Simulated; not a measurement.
# Amorphous 21HfO₂-79Al₂O₃ (mol %): density of states

Amorphous 21HfO₂-79Al₂O₃ (mol %). The cell has 110 atoms. It was melted and quenched with a classical force field, with Zr in place of Hf, then relaxed with the functional used here. A PBE calculation by the program (a plane-wave cutoff of 420 eV and the Γ point alone). The curves show what each element contributes.

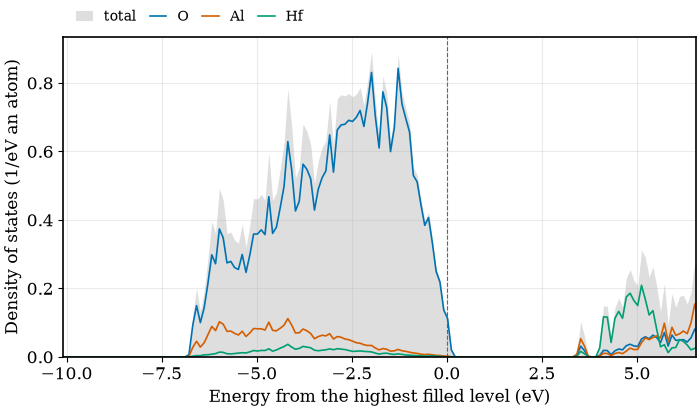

The gap between the highest filled and the lowest empty level is 3.5 eV. Only the Γ point was run; other k-points may narrow this a little. The uppermost 1.5 eV of filled states are almost all O p. In the first eV above the gap, Hf d has the largest share (about 60 %). PBE as a rule gives too small a gap. Spin–orbit coupling is left out. This cell is one sample of the disorder; single levels at the edges of the gap, and with them its width, differ from sample to sample.

Measured cost: 63 s on 4 threads of Intel Xeon at 2.50GHz (Skylake/Cascade Lake), shared host (SCF and DOS, PBE, Hf5Al38O67, 110 atoms, k-mesh 1×1×1, cutoff 420 eV).
